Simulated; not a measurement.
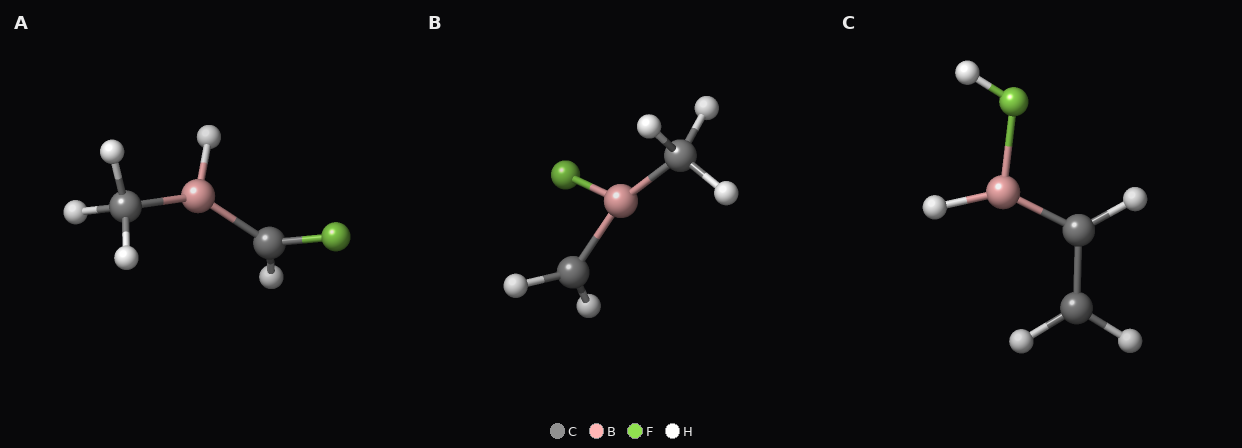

3 stationary structures of one formula. The species has charge +1 and is a spin singlet. Geometries: PBE-D4/def2-SVP. Electronic energies: PBE-D4/def2-SVP, without zero-point energy. No frequency run is at hand to confirm each as a minimum. Each is one conformer, not always the lowest.

Question: Which structure is the most stable?

Answer: B is lowest; C lies 22.8 kJ/mol above it, A lies 101.0 kJ/mol above it.

Run times: 3 timed runs behind this (inputs of 9 atoms) took 18 to 63 s of wall time each, on 2 threads of Arm Neoverse V2. The hosts were shared, and the program was a development build.
